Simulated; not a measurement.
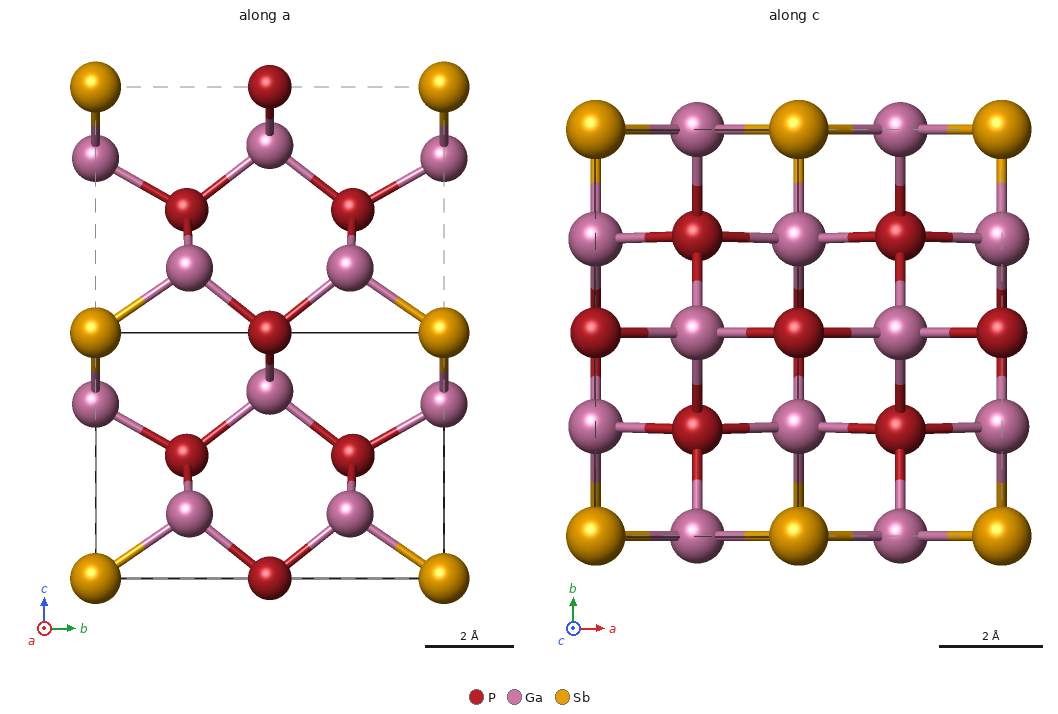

Structure drawing (ball-and-stick), viewed along the a axis and along the c axis. Shown are 2×1×2 repeats of the conventional unit cell, one of them outlined in solid lines.

Ga₄SbP₃, space group Pmm2 (No. 25), a = 3.97 Å, b = 7.95 Å, c = 5.61 Å, α = 90.00°, β = 90.00°, γ = 90.00°.

Calculation details: difference of finished runs, DFT, HSE06, plane waves, PAW; plane-wave cutoff 420 eV.

**Is the electronic structure metallic or gapped?**

A semiconductor at this level, with a gap of 1.22 eV.

The cell started as a structure type filled with these elements by a generator (whether the compound takes this form wasn't checked). Earlier steps of the study, as a rule a relaxation of our own, may have changed the cell and positions, so they can lie some per cent off the listed ones. The program was used for an electronic-structure calculation on it.
